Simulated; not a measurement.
Run report: CH5NSn, single-point calculation

System: CH5NSn, multiplicity 3.
Method: UKS M06-2X/STO-3G.

The geometry comes from this level: PBE0-D4/def2-TZVP.

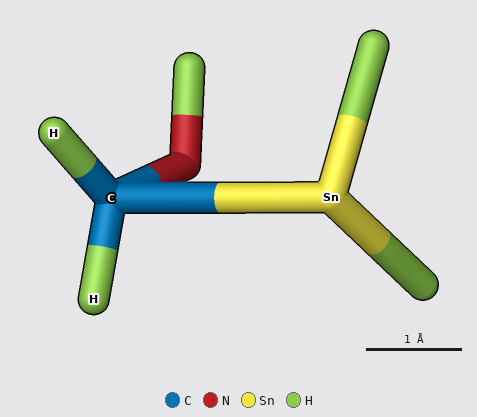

*The input geometry (stick view, seen at a tilt). Sticks mark near contacts.*

Bond lengths as drawn: C–H 1.09 Å, C–N 1.29 Å, C–Sn 2.54 Å, H–N 1.02 Å and H–Sn 1.75 to 1.76 Å.

Input:
```yaml
crystal:
  periodic: [false, false, false]
  atoms:
    - {symbol: C, position_ang: [-0.793233, 0.579654, -0.626372]}
    - {symbol: N, position_ang: [-0.118295, 0.971718, 0.405446]}
    - {symbol: Sn, position_ang: [0.863873, -1.314418, -0.262325]}
    - {symbol: H, position_ang: [-1.781845, 0.114668, -0.583112]}
    - {symbol: H, position_ang: [-0.429458, 0.855104, -1.616272]}
    - {symbol: H, position_ang: [-0.586666, 0.717857, 1.275234]}
    - {symbol: H, position_ang: [2.396086, -0.485970, -0.104647]}
    - {symbol: H, position_ang: [0.541737, -1.495713, 1.456348]}
basis:
  gaussian: {orbitals: STO-3G}
magnetization: {spin_polarized: true, initial_magnetization: 2}
hamiltonian: {xc: {name: M06-2X}}
output: {forces: true}
```

Command:
```bash
dft run in.yaml --threads 2 --pin off --events-out ev --progress --plain --max-ram 4352MiB
```

What the program printed:
```
Error: YAML parse error: error: line 15 column 19: hamiltonian.xc: no functional is named "M06-2X"; the names, which are not case-sensitive, are SVWN5, SPW92, PBE, PBE0, PBEsol, revPBE, revPBE0, RPBE, rPW86-PBE, HSE06, wPBEh, LC-wPBE, HISS, HF, BLYP, B3LYP, B3LYP5, BHLYP, CAM-B3LYP, r2SCAN, r2SCANh, r2SCAN0, r2SCAN50, B97, wB97, wB97X, wB97X-V, B97M-V, wB97M-V, B2PLYP, B2GP-PLYP, PBE0-DH, PBE-QIDH
  --> <input>:15:19
   |
13 |   gaussian: {orbitals: STO-3G}
14 | magnetization: {spin_polarized: true, initial_magnetization: 2}
15 | hamiltonian: {xc: {name: M06-2X}}
   |                   ^ hamiltonian.xc: no functional is named "M06-2X"; the names, which are not case-sensitive, are SVWN5, SPW92, PBE, PBE0, PBEsol, revPBE, revPBE0, RPBE, rPW86-PBE, HSE06, wPBEh, LC-wPBE, HISS, HF, BLYP, B3LYP, B3LYP5, BHLYP, CAM-B3LYP, r2SCAN, r2SCANh, r2SCAN0, r2SCAN50, B97, wB97, wB97X, wB97X-V, B97M-V, wB97M-V, B2PLYP, B2GP-PLYP, PBE0-DH, PBE-QIDH
16 | output: {forces: true}
   |
```

What the run reported:

```csv
quantity,value
outcome,refused by the program
hardware,"2 threads of AMD EPYC, 11 GiB of memory available, shared host"
```

What went wrong:

The input was spoiled on purpose: method. The program refused the input: “YAML parse error: error: line 15 column 19: hamiltonian.xc: no functional is named "M06-2X" …”

Time and hardware: the run behind this (8 atoms in its input) lasted 0.05 s of wall time on 2 threads of AMD EPYC 7R32. The machine was shared, so the time is rough. The program was a development build.
